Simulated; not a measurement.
# Zn5CdTe6 (zincblende [001] superlattice): a band-gap study from PBEsol to G0W0 at the band limit

The study climbs from cheap functionals to G0W0 on Zn5CdTe6 (zincblende [001] superlattice) and then asks what each convergence step is worth.

Main program and level: unnamed code; density functionals, hybrids, G0W0, plane waves, PAW.

**1. The starting structure**

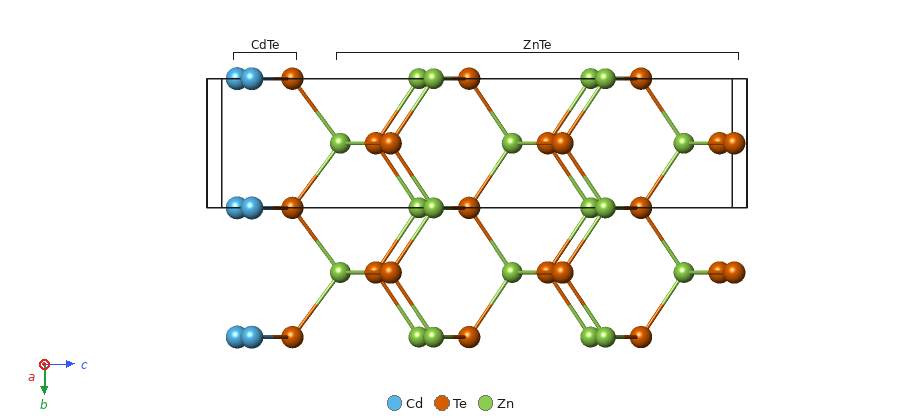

Start, viewed from the side, with the c axis across the page; cadmium blue, tellurium orange, zinc green. 1×2×1 cells are drawn. Some periodic images of atoms are drawn too.

The cell holds 12 atoms: 1 Cd, 6 Te and 5 Zn. Cell: a = 4.412 Å, b = 4.412 Å, c = 18.054 Å, α = 90.0°, β = 90.0°, γ = 90.0°. It derives from CdTe. Regions: CdTe, 2 atoms (1 Cd and 1 Te); ZnTe, 10 atoms (5 Zn and 5 Te). The structure's axis is c.

Coordinates:

```cif
data_structure
_symmetry_space_group_name_H-M 'P 1'
_symmetry_Int_Tables_number 1
_cell_length_a 4.4123
_cell_length_b 4.4123
_cell_length_c 18.0539
_cell_angle_alpha 90.000
_cell_angle_beta 90.000
_cell_angle_gamma 90.000
_cell_volume 351.49
loop_
_atom_site_label
_atom_site_type_symbol
_atom_site_fract_x
_atom_site_fract_y
_atom_site_fract_z
_atom_site_occupancy
Cd1 Cd 0.00000 0.00000 0.04088 1
Te2 Te 0.50000 0.00000 0.13206 1
Zn3 Zn 0.50000 0.50000 0.22324 1
Te4 Te 0.00000 0.50000 0.30501 1
Zn5 Zn 0.00000 0.00000 0.38677 1
Te6 Te 0.50000 0.00000 0.46853 1
Zn7 Zn 0.50000 0.50000 0.55030 1
Te8 Te 0.00000 0.50000 0.63206 1
Zn9 Zn 0.00000 0.00000 0.71383 1
Te10 Te 0.50000 0.00000 0.79559 1
Zn11 Zn 0.50000 0.50000 0.87735 1
Te12 Te 0.00000 0.50000 0.95912 1
```

The start is a generated structure, not a measured one. Spin-orbit coupling is left out unless a step names it.

**2. Relaxing the structure**

A relaxation at this level of theory: leftover forces would pass straight into the levels.

This step: DFT, PBEsol, plane waves, PAW; PAW set soft_1.

Contents of input.yaml:

```yaml
crystal:
  lattice:
    - [4.4123463146, 0.0, 0.0]
    - [0.0, 4.4123463146, 0.0]
    - [0.0, 0.0, 18.0538942308]
  atoms:
    - { symbol: Cd, position: [0.0, 0.0, 0.0408819791] }
    - { symbol: Te, position: [0.5, 0.0, 0.1320621883] }
    - { symbol: Zn, position: [0.5, 0.5, 0.2232423975] }
    - { symbol: Te, position: [0.0, 0.5, 0.3050063556] }
    - { symbol: Zn, position: [0.0, 0.0, 0.3867703138] }
    - { symbol: Te, position: [0.5, 0.0, 0.4685342719] }
    - { symbol: Zn, position: [0.5, 0.5, 0.5502982301] }
    - { symbol: Te, position: [0.0, 0.5, 0.6320621883] }
    - { symbol: Zn, position: [0.0, 0.0, 0.7138261464] }
    - { symbol: Te, position: [0.5, 0.0, 0.7955901046] }
    - { symbol: Zn, position: [0.5, 0.5, 0.8773540628] }
    - { symbol: Te, position: [0.0, 0.5, 0.9591180209] }
kpoints:
  mp_grid: { grid: [6, 6, 2] }
hamiltonian:
  xc: pbesol
  pseudopotentials: { kind: paw, paw: { folder: soft_1 }, xc_functional: pbe }
scf:
  occupations: { method: fermi_dirac, width: 0.02 }
relax:
  f_tol: 0.015
  max_steps: 100
  cell: {}
```

On the command line:

```
$ dft run input.yaml --threads 2 --pin off --max-ram 73728MiB --backend cuda --events-out ev --progress --plain --runs-dir out --devices 1 --max-vram 13GiB
```

Numbers of over 12 decimals in the logs are rounded to 6 here.

The program printed:

```text
GPUs: using 1 of 1 available (devices: 1).
Engine: dft, x86_64-unknown-linux-gnu
Pseudopotentials: kind: paw
Pseudopotential: Cd, paw, valence charge 20, recommended cutoff 420 eV (normal), soft_1/Cd.paw
Pseudopotential: Te, paw, valence charge 16, recommended cutoff 420 eV (normal), soft_1/Te.paw
Pseudopotential: Zn, paw, valence charge 12, recommended cutoff 420 eV (normal), soft_1/Zn.paw
Functional definition: PBEsol
  exchange = pbesol_x
  correlation = pbesol_c
device memory: the entry about to start is reckoned to put 4.1 GiB on a device that reports 72.2 GiB free (of which the cap on the GPU budget leaves the run 13.0 GiB)
GPU FFT provider: cuFFT
GPU libraries: cuBLAS 13.8.2, cuFFT 12.4.0, cuSOLVER 12.3.4
Crystal: 12 atoms, lattice volume = 351.488 Å³
Basis set: ecut = 420 eV, 6933 PW (Γ), exchange–correlation on 60×60×250 points (8 copies of the dense FFT grid, shifted against one another)
Bands: 106, of which v1, the nominal top of the filled ones, is band 88 counted from 1 (87 counted from 0)
Symmetry: 4 space group operations
Space group: Pmm2 (ITA 25), of the structure as read, at distance tolerance 7.1e-5 Å
k-points: 32 of 72
Non-local potential: Cd, projectors of the file, l = 0: 3, l = 1: 2, l = 2: 2, l = 3: 1
Non-local potential: Te, projectors of the file, l = 0: 2, l = 1: 2, l = 2: 2, l = 3: 1
Non-local potential: Zn, projectors of the file, l = 0: 2, l = 1: 2, l = 2: 3, l = 3: 1
PAW form: soft (Blöchl's): semilocal exchange-correlation on the pseudo side does not see the compensation charge
PAW frozen core: Cd, regenerated for the run's functional, and the local potential with it (the file was generated under x = pbe(κ = 0.804, μ = 0.219515), c = pbe(β = 0.066725))
PAW frozen core: Te, regenerated for the run's functional, and the local potential with it (the file was generated under x = pbe(κ = 0.804, μ = 0.219515), c = pbe(β = 0.066725))
PAW frozen core: Zn, regenerated for the run's functional, and the local potential with it (the file was generated under x = pbe(κ = 0.804, μ = 0.219515), c = pbe(β = 0.066725))
PAW one-centre angular grid: Cd, 590 points (default); XC on 64 Gauss nodes
PAW one-centre angular grid: Te, 590 points (default); XC on 64 Gauss nodes
PAW one-centre angular grid: Zn, 590 points (default); XC on 64 Gauss nodes
Initial density: superposition of atomic densities (chi_scale 0.1, normalization cell, long waves kept (reshape's long-wave potential 0.28 eV rms))
Initial wavefunctions: pseudopotential atomic-orbital guess
GPU buffer pool allocated for 112500 grid points (all kernels)
GPU transforms: local potential and band sums: pruned to the plane-wave sphere, on 30×30×125
Functional: x = pbesol(κ = 0.804, μ = 0.123457), c = pbesol(β = 0.046)
[...]
E_kinetic    = 2215.066793
  E_local      = -25359.528207  (includes V_loc(G=0)·N_el)
  E_nonlocal   = 4642.297908
  E_hartree    = 11237.256239
  E_xc         = -1269.730930
  E_vxc        = -1059.633226  (∫ρ·V_xc dr)
  E_paw        = -40902.573847  (= ΣΔE_a)
  E_vpaw       = -5052.891851  (= ΣTr[D̂ρ^β])
  E_aug_tail   = -0.000394  (compensation charges beyond the density's cutoff)
  E_ewald      = -16572.346719
  E_core_change = 6.577607  (= ΣΔE_core)
  E_smearing   = -0.000000  (= −TS)
  E_closure    = -0.000000  (closes the sum)
  Σ components = -66002.981550   (vs F -66002.981550, Δ=0.00e0)
--- Forces (eV/Å), atoms counted from 1 ---
  atom   1  Cd     0.00000000     0.00000000     0.00262756
  atom   2  Te     0.00000000     0.00000000     0.00222469
  atom   3  Zn    -0.00000000    -0.00000000    -0.00064195
  atom   4  Te     0.00000000     0.00000000     0.00270234
  atom   5  Zn    -0.00000000    -0.00000000    -0.00187960
  atom   6  Te    -0.00000000    -0.00000000    -0.00042930
  atom   7  Zn    -0.00000000    -0.00000000    -0.00092708
  atom   8  Te    -0.00000000    -0.00000000    -0.00091514
  atom   9  Zn     0.00000000     0.00000000     0.00049689
  atom  10  Te    -0.00000000    -0.00000000    -0.00194218
  atom  11  Zn     0.00000000     0.00000000     0.00008661
  atom  12  Te    -0.00000000    -0.00000000    -0.00140297
  max |Σ_I F_I| component: 1.41e-7 eV/Å
--- Stress (GPa, compression-positive) ---
       -0.006447       0.000000      -0.000000
        0.000000      -0.019602      -0.000000
       -0.000000      -0.000000       0.003068
  P = ⅓ Tr σ = -0.0077 GPa (-0.077 kbar)
--- Band table (eV; the first three rows and the last of 32) ---
  k-point 0: bands = [... 84 lower, 6.4927, 7.1074, 7.1583, 7.1598, 8.2291, 9.2456, 9.3066, 9.4889, ... 14 higher]
  k-point 1: bands = [... 84 lower, 6.8737, 6.8747, 6.9851, 6.9873, 8.9870, 9.0352, 9.2258, 9.2981, ... 14 higher]
  k-point 2: bands = [... 84 lower, 6.5188, 6.5407, 6.7092, 7.0741, 9.2458, 9.5003, 9.5989, 9.6439, ... 14 higher]
  k-point 31: bands = [... 84 lower, 4.8177, 4.8434, 4.8844, 4.8858, 9.6410, 9.7864, 9.7971, 9.7983, ... 14 higher]
--- Relaxed structure (4 steps of the walk, 4 accepted, 1 SCFs on fresh bases) ---
  F+E_penalty+E_count = -66002.98155014 eV   max|allowed force component| = 2.702e-3 eV/Å   (the final SCF, on the basis selected at the relaxed cell)
  cell:  # Å, volume = 346.7083 Å³
    - [4.334189, 0, 3.2018723337795564e-18]
    - [0, 4.335154, 0]
    - [1.3101026150940571e-17, 0, 18.452358]
  atoms:
    - { symbol: Cd, position: [5.3078304913643406e-18, 0.0, 0.048672] }
    - { symbol: Te, position: [0.500000, 0, 0.143314] }
    - { symbol: Zn, position: [0.500000, 0.500000, 0.223957] }
    - { symbol: Te, position: [1.458488875730329e-19, 0.500000, 0.305220] }
    - { symbol: Zn, position: [-2.419016114572048e-19, 0.0, 0.386415] }
    - { symbol: Te, position: [0.500000, 0, 0.467606] }
    - { symbol: Zn, position: [0.500000, 0.500000, 0.548761] }
    - { symbol: Te, position: [-1.4544572578425997e-18, 0.500000, 0.629928] }
    - { symbol: Zn, position: [-1.876835725424111e-18, 0, 0.711072] }
    - { symbol: Te, position: [0.500000, 0.0, 0.792250] }
    - { symbol: Zn, position: [0.500000, 0.500000, 0.873460] }
    - { symbol: Te, position: [-3.424745090794615e-18, 0.500000, 0.954092] }
[key lines of the parts left out:]
SCF converged after 8 iterations
Free energy (F): -66002.981550 eV
Fermi energy:    7.701644 eV
```

The job ended after 35 s (1 × NVIDIA H100 80GB HBM3 (shared by 6 runs) with 2 threads of AMD EPYC 7R13 (Zen 3), shared host; peak memory 1.1 GiB).

Step by step:

| step | energy less that of the first step (eV) | largest force component (eV/Å) | pressure (GPa) | volume (Å³) |
| --- | --- | --- | --- | --- |
| 1 | 0.0000 | 1.1338 | -0.40 | 351.49 |
| 2 | -0.2044 | 0.4024 | -0.24 | 348.45 |
| 3 | -0.2440 | 0.1212 | -0.09 | 347.33 |
| 4 | -0.2481 | 0.0026 | -0.01 | 346.71 |
| 5* | -0.2466 | 0.0027 | -0.01 | 346.71 |

Relaxation steps marked * repeat the geometry before them on a plane-wave basis chosen anew for their cell, so energy and pressure can jump there.

Forces are held to the 4 operations that the run works with; a distortion that breaks them can't arise in this run.

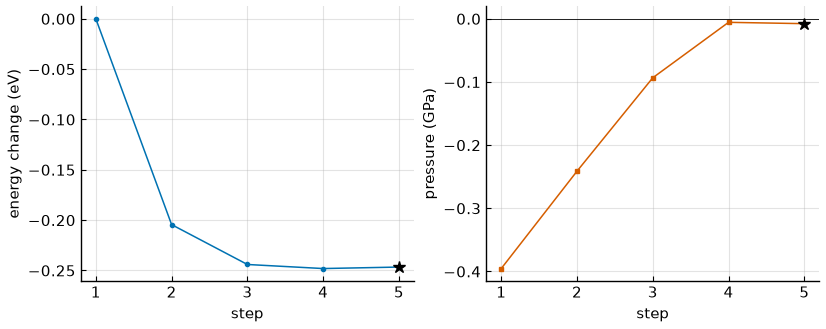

Energy and pressure along the relaxation. Stars mark steps on a basis chosen anew.

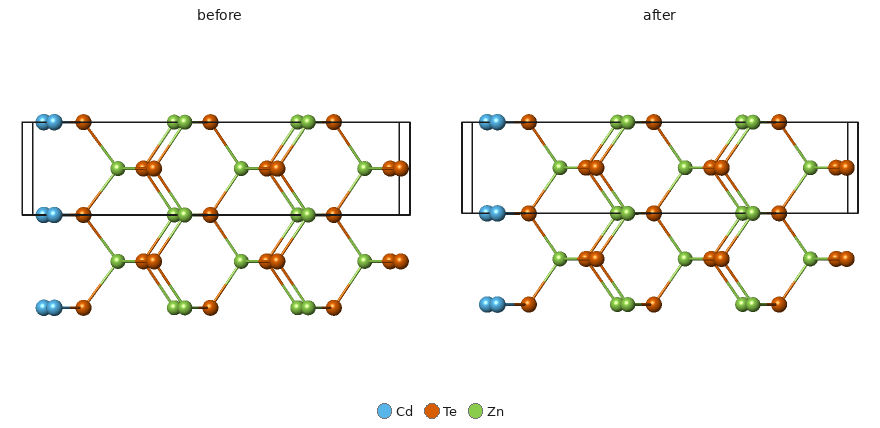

The structure before and after the relaxation, drawn at the same scale.

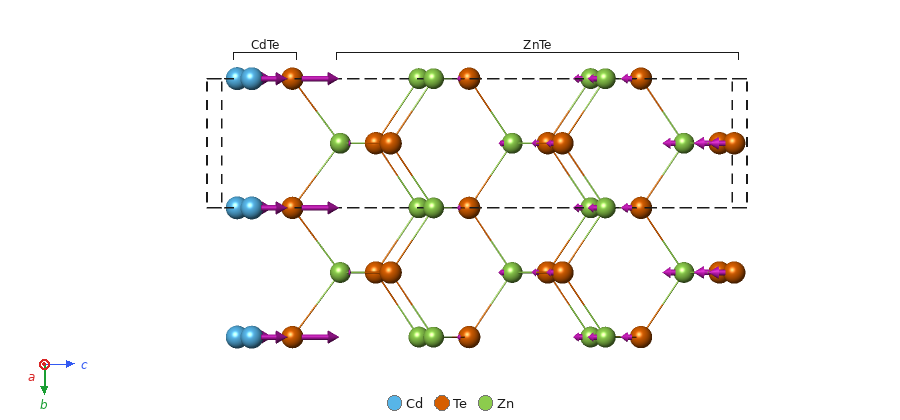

Displacements in the relaxation, exaggerated, measured against the changing cell; the longest in the cell stands for 0.21 Å. 1×2×1 cells are drawn. Some periodic images of atoms are drawn too.

| cell as run | before | after | change |
| --- | --- | --- | --- |
| a (Å) | 4.412 | 4.334 | -1.8 % |
| b (Å) | 4.412 | 4.335 | -1.7 % |
| c (Å) | 18.054 | 18.452 | +2.2 % |
| volume (Å³/atom) | 29.29 | 28.89 | -1.4 % |

The atoms that moved most (Å, as changes of fractional coordinates times the final cell):

| atom | dx | dy | dz | length |
| --- | --- | --- | --- | --- |
| Te2 | 0.000 | 0.000 | 0.208 | 0.208 |
| Cd1 | 0.000 | 0.000 | 0.144 | 0.144 |
| Te12 | 0.000 | 0.000 | -0.093 | 0.093 |
| Zn11 | 0.000 | 0.000 | -0.072 | 0.072 |
| Te10 | 0.000 | 0.000 | -0.062 | 0.062 |
| Zn9 | 0.000 | 0.000 | -0.051 | 0.051 |
| Te8 | 0.000 | 0.000 | -0.039 | 0.039 |
| Zn7 | 0.000 | 0.000 | -0.028 | 0.028 |

**3. PBEsol bands**

The cheap functional maps the bands first; the places of the edges decide which points the dearer methods must see.

Contents of input.yaml:

```yaml
crystal:
  lattice:
    - [4.3341888923, 0.0, 0.0]
    - [0.0, 4.3351536061, 0.0]
    - [0.0, 0.0, 18.4523581631]
  atoms:
    - { symbol: Cd, position: [0.0, 0.0, 0.0486715629] }
    - { symbol: Te, position: [0.5, 0.0, 0.1433137041] }
    - { symbol: Zn, position: [0.5, 0.5, 0.2239572239] }
    - { symbol: Te, position: [0.0, 0.5, 0.3052203983] }
    - { symbol: Zn, position: [0.0, 0.0, 0.3864153076] }
    - { symbol: Te, position: [0.5, 0.0, 0.4676057987] }
    - { symbol: Zn, position: [0.5, 0.5, 0.5487605101] }
    - { symbol: Te, position: [0.0, 0.5, 0.6299276784] }
    - { symbol: Zn, position: [0.0, 0.0, 0.7110717688] }
    - { symbol: Te, position: [0.5, 0.0, 0.7922500557] }
    - { symbol: Zn, position: [0.5, 0.5, 0.8734602643] }
    - { symbol: Te, position: [0.0, 0.5, 0.9540919865] }
kpoints:
  mp_grid: { grid: [6, 6, 2] }
  band_path:
    path:
      - [[0.0, 0.0, 0.0], [0.5, 0.0, 0.0], [0.5, 0.5, 0.0], [0.0, 0.5, 0.0], [0.0, 0.0, 0.0], [0.0, 0.0, 0.5], [0.5, 0.0, 0.5], [0.5, 0.5, 0.5], [0.0, 0.5, 0.5], [0.0, 0.0, 0.5]]
      - [[0.5, 0.0, 0.0], [0.5, 0.0, 0.5]]
      - [[0.0, 0.5, 0.0], [0.0, 0.5, 0.5]]
      - [[0.5, 0.5, 0.0], [0.5, 0.5, 0.5]]
    npoints: 10
hamiltonian:
  xc: pbesol
  pseudopotentials: { kind: paw, paw: { folder: soft_1 }, xc_functional: pbe }
scf:
  occupations: { method: fermi_dirac, width: 0.02 }
  n_extra_bands: 8
output:
  eigenvalues: true
  forces: true
  stress: true
  write_density: true
  write_potential: true
  elf: true
  volumetric_format: npy
```

The program printed:

```text
[...]
GPUs: using 1 of 1 available (devices: 1).
[...]
GPU FFT provider: cuFFT
GPU libraries: cuBLAS 13.8.2, cuFFT 12.4.0, cuSOLVER 12.3.4
Crystal: 12 atoms, lattice volume = 346.708 Å³
Basis set: ecut = 420 eV, 6765 PW (Γ), exchange–correlation on 60×60×250 points (8 copies of the dense FFT grid, shifted against one another)
Bands: 96, of which v1, the nominal top of the filled ones, is band 88 counted from 1 (87 counted from 0)
Symmetry: 4 space group operations
[...]
k-points: 32 of 72
[...]
GPU buffer pool allocated for 112500 grid points (all kernels)
[...]
SCF iter   1: F=—  HF=-66003.309902 eV  |F-HF|=—  |Δ(HF+E_count)|=         —  Δρ=2.46e-2  dr2=2.01e0  ethr=3.10e-3  ⟨swp⟩=7.0  Hψ=13401  notcnv=0
[...]
SCF iter  11: F=-66002.981550 eV  HF=-66002.981550 eV  |F-HF|=3.01e-8  |Δ(HF+E_count)|=   2.02e-7  Δρ=2.23e-6  dr2=2.43e-8  ethr=5.68e-11  ⟨swp⟩=14.3  Hψ=25344  notcnv=0
SCF 1 converged in 11 iterations: F = -66002.981550 eV  dr2 = 2.43e-8
[...]
NSCF: frozen V_eff on 124 k-points
SCF converged after 11 iterations
Free energy (F): -66002.981550 eV
[...]
Internal energy: -66002.981550 eV  (E = F + TS)
E sigma→0 (E₀):  -66002.981550 eV
Fermi energy:    7.701638 eV
[...]
--- Forces (eV/Å), atoms counted from 1 ---
  atom   1  Cd     0.00000000     0.00000000     0.00262769
  atom   2  Te     0.00000000     0.00000000     0.00223693
  atom   3  Zn     0.00000000    -0.00000000    -0.00065163
  atom   4  Te     0.00000000     0.00000000     0.00269945
  atom   5  Zn     0.00000000    -0.00000000    -0.00188384
  atom   6  Te     0.00000000    -0.00000000    -0.00042956
  atom   7  Zn     0.00000000    -0.00000000    -0.00092726
  atom   8  Te     0.00000000    -0.00000000    -0.00091483
  atom   9  Zn     0.00000000     0.00000000     0.00050150
  atom  10  Te     0.00000000    -0.00000000    -0.00193924
  atom  11  Zn     0.00000000     0.00000000     0.00009584
  atom  12  Te     0.00000000    -0.00000000    -0.00141510
  max |Σ_I F_I| component: 5.49e-8 eV/Å
--- Stress (GPa, compression-positive) ---
       -0.006420       0.000000      -0.000000
        0.000000      -0.019575      -0.000000
       -0.000000      -0.000000       0.003101
  P = ⅓ Tr σ = -0.0076 GPa (-0.076 kbar)
--- Band table (eV; the first three rows and the last of 32) ---
  k-point 0: bands = [... 84 lower, 6.4927, 7.1074, 7.1583, 7.1598, 8.2291, 9.2456, 9.3066, 9.4889, ... 4 higher]
  k-point 1: bands = [... 84 lower, 6.8737, 6.8747, 6.9852, 6.9874, 8.9870, 9.0352, 9.2258, 9.2981, ... 4 higher]
  k-point 2: bands = [... 84 lower, 6.5188, 6.5407, 6.7092, 7.0741, 9.2458, 9.5003, 9.5989, 9.6439, ... 4 higher]
  k-point 31: bands = [... 84 lower, 4.8177, 4.8434, 4.8844, 4.8858, 9.6411, 9.7864, 9.7971, 9.7982, ... 4 higher]
```

Run time: 26 s. Hardware: 1 × NVIDIA H100 80GB HBM3 (shared by 6 runs) with 2 threads; peak memory 1.4 GiB; 34 s of CPU time.

This step gave:

```yaml
pressure: -0.007631 GPa
filled_bands: 88
gap: 1.069 eV
valence_top_at: Γ
conduction_bottom_at: Γ
least_direct_gap: 1.069 eV
```

The gap is direct, at Γ.

The electronic bands at the labelled points (eV, zero at the top of the highest nominally filled band):

| point | band 85 | band 86 | band 87 | band 88 | band 89 | band 90 | band 91 | band 92 |
| --- | --- | --- | --- | --- | --- | --- | --- | --- |
| Γ | -0.67 | -0.05 | 0.00 | 0.00 | 1.07 | 2.09 | 2.15 | 2.33 |
| X | -1.02 | -1.01 | -0.99 | -0.57 | 2.08 | 2.09 | 2.13 | 2.19 |
| S | -2.22 | -2.19 | -2.19 | -2.16 | 2.15 | 2.27 | 2.27 | 2.33 |
| Y | -1.01 | -1.01 | -0.99 | -0.57 | 2.08 | 2.10 | 2.13 | 2.19 |
| Γ | -0.67 | -0.05 | 0.00 | 0.00 | 1.07 | 2.09 | 2.15 | 2.33 |
| Z | -0.29 | -0.29 | -0.17 | -0.17 | 1.83 | 1.88 | 2.07 | 2.14 |
| U | -0.99 | -0.92 | -0.91 | -0.57 | 1.66 | 1.70 | 2.73 | 2.81 |
| R | -2.34 | -2.32 | -2.28 | -2.27 | 2.48 | 2.63 | 2.64 | 2.64 |
| T | -0.99 | -0.92 | -0.91 | -0.57 | 1.66 | 1.70 | 2.73 | 2.81 |
| Z | -0.29 | -0.29 | -0.17 | -0.17 | 1.83 | 1.88 | 2.07 | 2.14 |
| jump to X | -1.02 | -1.01 | -0.99 | -0.57 | 2.08 | 2.09 | 2.13 | 2.19 |
| U | -0.99 | -0.92 | -0.91 | -0.57 | 1.66 | 1.70 | 2.73 | 2.81 |
| jump to Y | -1.01 | -1.01 | -0.99 | -0.57 | 2.08 | 2.10 | 2.13 | 2.19 |
| T | -0.99 | -0.92 | -0.91 | -0.57 | 1.66 | 1.70 | 2.73 | 2.81 |
| jump to S | -2.22 | -2.19 | -2.19 | -2.16 | 2.15 | 2.27 | 2.27 | 2.33 |
| R | -2.34 | -2.32 | -2.28 | -2.27 | 2.48 | 2.63 | 2.64 | 2.64 |

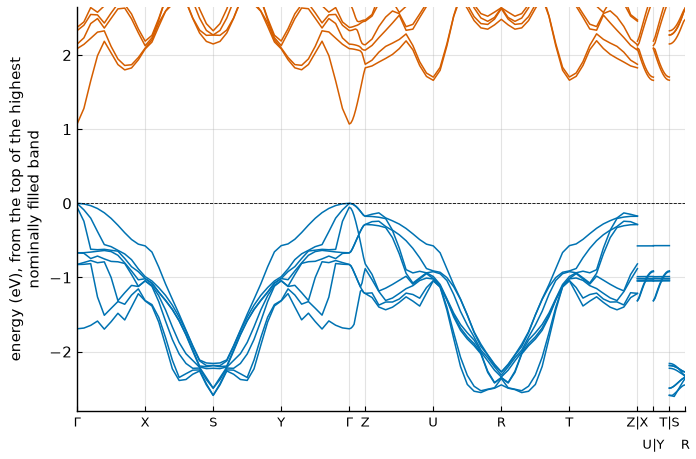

Electronic bands along the path; lines of filled and empty bands in two colours.

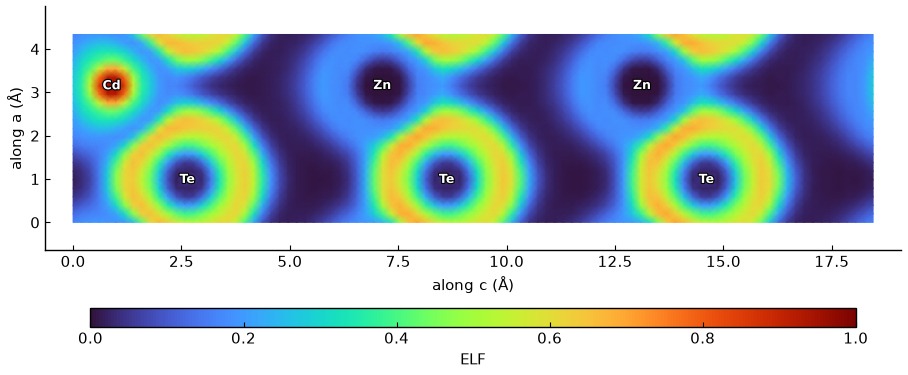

ELF in the ca plane at fractional y = 0.000, with atoms of Cd and Te and Zn within 0.2 Å of it. It is the smooth field of the valence electrons, not physical close to the nuclei. The map starts off the cell's origin, so that atoms lie inside it.

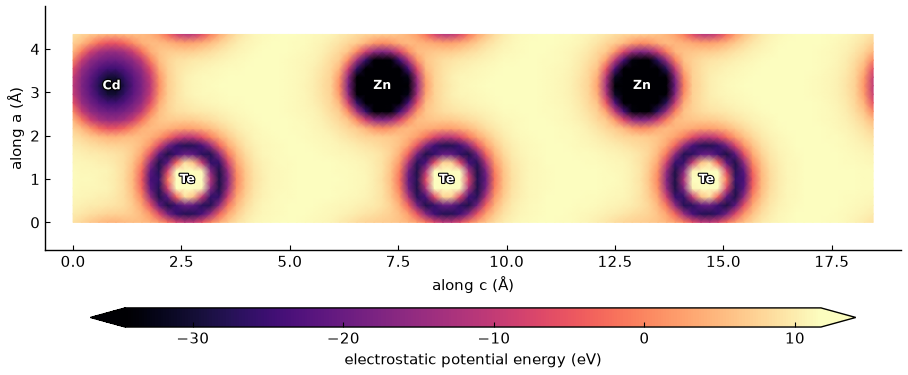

Electrostatic potential energy in the ca plane at fractional y = 0.000, with atoms of Cd and Te and Zn within 0.2 Å of it. With pseudopotentials it is smooth inside the atoms' cores, unlike the true potential. The map starts off the cell's origin, so that atoms lie inside it.

(Part 1 of 2 ends here.)

[Paths, hosts, dates, memory and timing lines, banners, echoed tables and standing remarks are left out of the program output.]

[Logs are printed without paths, hosts, clocks, repeated set-up lines and the standing remarks that a program may print on its own settings, such as how far it seeks lower states.]

[Runs of the session that timed out or met a known fault of the program may be left out.]

[Cells called generated may have been cut or substituted from an entry of the Crystallography Open Database or the Materials Project.]

[Hosts, paths, dates, database ids (printed as entryN), source tags and the programs' standing remarks are cut or masked in the printed files.]
